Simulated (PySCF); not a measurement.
**CH5B, SMILES `BC`: what the electrons do**

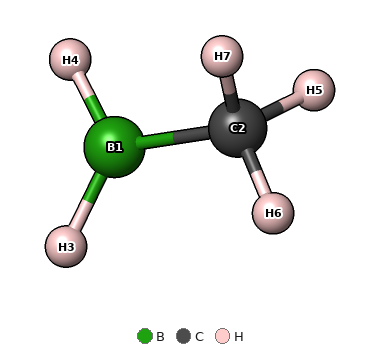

The molecule, with its atoms numbered as below. No frequency check shows the geometry to be a minimum.

Coordinates in Å:

```
B1      -0.8828   -0.0053    0.0003
C2       0.6826   -0.0106    0.0005
H3      -1.4974   -1.0005   -0.0010
H4      -1.4492    1.0190    0.0004
H5       1.0608    0.5265   -0.8711
H6       1.1404   -0.9960    0.0076
H7       1.0635    0.5410    0.8593
```

## 1. Bonding charge

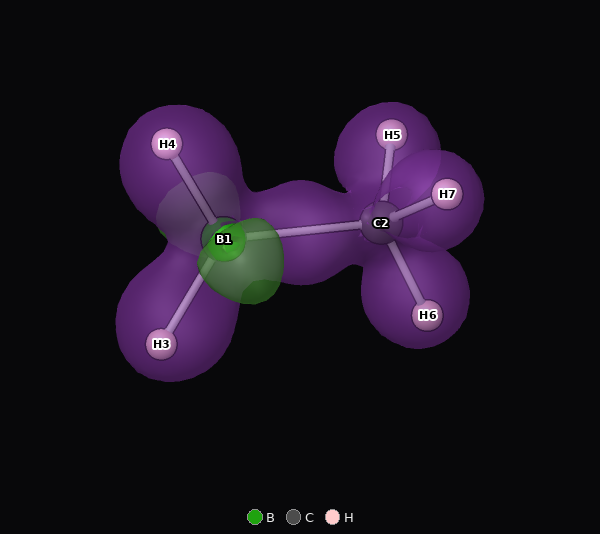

Deformation density (molecule less spherical, spin-averaged free atoms at the same positions), surfaces at ±0.15 e/Å³; purple: gain, green: loss.

PySCF calculation, ωB97X/def2-TZVP, gas phase; geometry: GFN2-xTB.

**How much density has each bond gained at its critical point, relative to the free atoms?**

C2–H6: +0.71 e/Å³ at the bond critical point (bond length 1.09 Å, Mayer order 1.0). C2–H7 and C2–H5: +0.66 e/Å³ at the bond critical point (bond length 1.09 Å, Mayer order 0.9). B1–H3: +0.54 e/Å³ at the bond critical point (bond length 1.17 Å, Mayer order 1.0). B1–H4: +0.54 e/Å³ at the bond critical point (bond length 1.17 Å, Mayer order 1.0). B1–C2: +0.48 e/Å³ at the bond critical point (bond length 1.56 Å, Mayer order 1.0). In all, 1.7 electrons gather in the regions of gain relative to the promolecule.

**Where do the Hirshfeld charges lie?**

The highest Hirshfeld charge is on B1 (+0.18 e), the lowest on C2 (−0.21 e).

## 2. Bond critical points

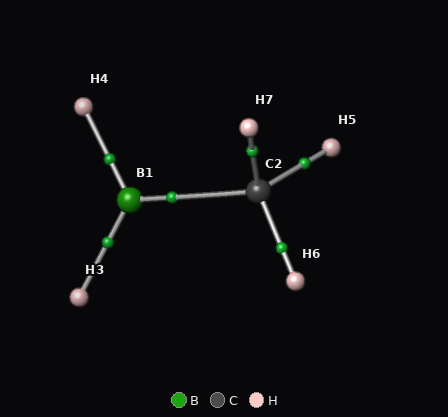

Molecular graph of the electron density (QTAIM): bond paths, bond critical points (green), ring points (magenta, if any); weak paths are dashed.

**How many critical points of each kind are there, and does the count close?**

7 nuclei, 6 bond, 0 ring and 0 cage critical points: 7 − 6 + 0 − 0 = 1, as the Poincaré–Hopf relation requires.

**Give the properties at the bond critical points.**

| bond | length (Å) | ρ (a.u.) | ∇²ρ (a.u.) | ε | H (a.u.) |
| --- | --- | --- | --- | --- | --- |
| C2–H6 | 1.087 | 0.278 | −0.94 | 0.01 | −0.282 |
| C2–H7 (2 alike) | 1.089 | 0.270 | −0.89 | 0.03 | −0.272 |
| B1–H3 | 1.170 | 0.193 | −0.35 | 0.30 | −0.226 |
| B1–H4 | 1.171 | 0.193 | −0.34 | 0.31 | −0.225 |
| B1–C2 | 1.565 | 0.190 | −0.31 | 0.29 | −0.214 |

**What kind of interaction is C2–H6?**

Shared-shell (covalent): ρ = 0.278, ∇²ρ = −0.94, H = −0.282 a.u.

## 3. Electrostatic potential

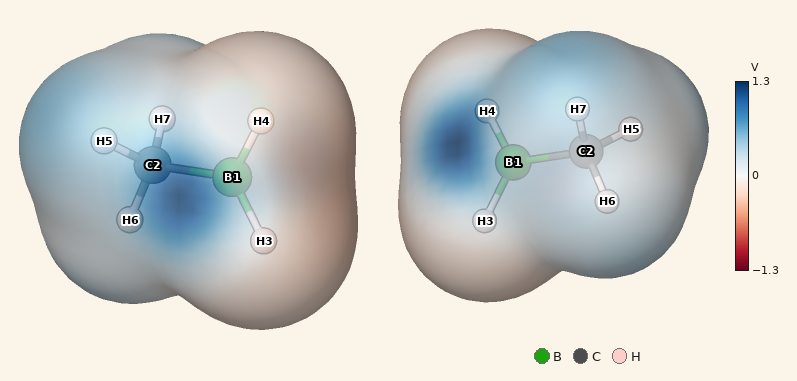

Electrostatic potential on the surface of electron density 0.001 a.u. (back view left, front view right).

**Where are the extremes of the potential on the surface?**

Highest: 1.23 V, over B1, off the plane of its three bonds (1.7 Å), and at like points elsewhere. Further maxima include 0.56 V, 1.3 Å from H5; 0.38 V, 1.4 Å from H6. Lowest: −0.42 V, near H4 (1.73 Å) and H3 (1.90 Å), over B1 (2.1 Å). Further minima include −0.22 V, 1.5 Å from H3; −0.21 V, 1.5 Å from H4. The surface is sampled at points, so like sites can differ by a few per cent and only the strongest of them is named.

## 4. Excited states

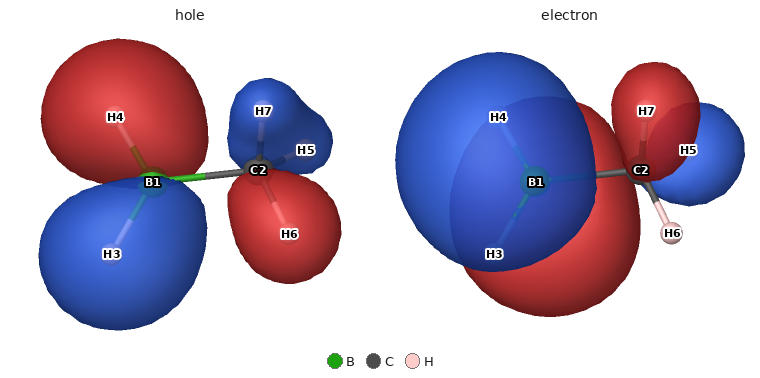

Leading natural transition orbital pair of S₁ (full linear response singlet states); the surfaces enclose about 85 % of each orbital's density.

Level of theory: CAM-B3LYP/6-311+G** (PySCF), at a geometry from GFN2-xTB.

**Where does the state lie, and where do hole and electron sit?**

5.91 eV (210 nm), f = 0.000 (very weak); the leading pair carries 100 %; hole on B1 (36 %), H4 (24 %) and H3 (23 %), electron on B1 (64 %), C2 (10 %) and H3 and H4 (9 % each); their centroids lie 0.1 Å apart. In canonical orbitals it is mainly HOMO → LUMO (93 %). The HOMO–LUMO gap is 10.32 eV.

## 5. Removing or adding an electron

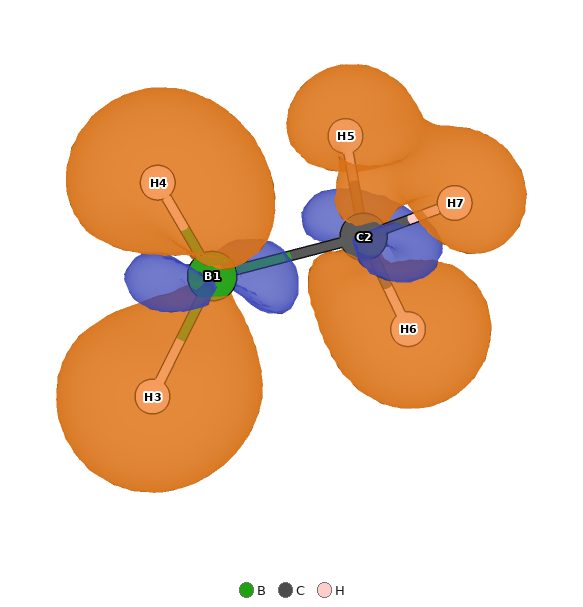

Fukui function f⁻ = ρ(N) − ρ(N−1) at fixed geometry, surfaces at ±0.03 e/Å³ (orange positive, blue negative).

Level of theory: PBE/def2-SVPD (PySCF), at a geometry from GFN2-xTB.

**Which atoms respond most to the removal of an electron?**

f⁻ (Hirshfeld-condensed) is largest on B1 (0.21), H3 (0.20) and H4 (0.18); the vertical ionisation energy is 11.43 eV. Condensed values hint at sites of electrophilic attack but needn't mark the atom that reacts. Shares this close don't rank the sites. Orbital relaxation makes it negative in places (0.07 e in all).

```
atom     f⁻  charge
  B1  +0.21   +0.16
  C2  +0.11   −0.17
  H3  +0.20   −0.06
  H4  +0.18   −0.06
  H5  +0.09   +0.05
  H6  +0.12   +0.04
  H7  +0.09   +0.05
```

## 6. Localised orbitals

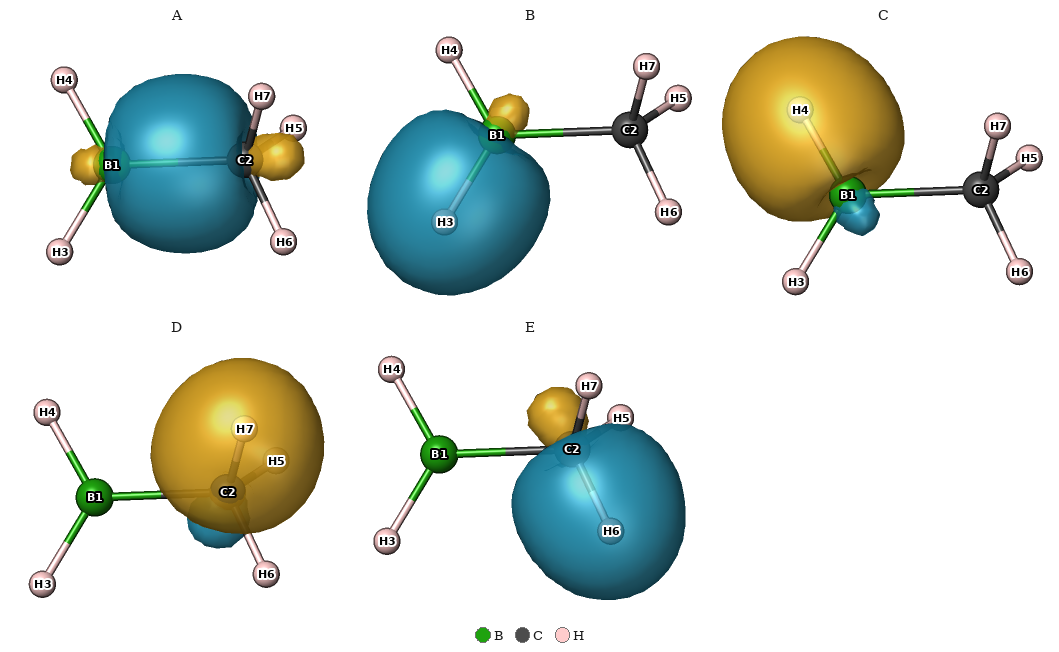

Pipek–Mezey orbitals, occupied; each surface holds about 80 % of the orbital's density. Energies are diagonal elements of the Fock matrix.

Method: BLYP/cc-pVTZ; geometry: GFN2-xTB; program: PySCF.

**What does each orbital represent in a Lewis picture?**

By panel:
- A: σ bond C2–B1 (C2 58 %, B1 42 %; −10.9 eV)
- B: σ bond B1–H3 (B1 50 %, H3 49 %; −9.5 eV)
- C: σ bond B1–H4 (B1 50 %, H4 50 %; −9.5 eV)
- D: σ bond C2–H7 (C2 55 %, H7 43 %; −11.4 eV)
- E: σ bond C2–H6 (C2 55 %, H6 44 %; −11.2 eV)

**How do all the valence pairs divide up?**

6 pairs: 6 σ bonds.

The PySCF runs shown took 5.7 s, 2.1 min, 43 s and 8.1 s on 1 thread of Arm Neoverse V1, on a shared host.
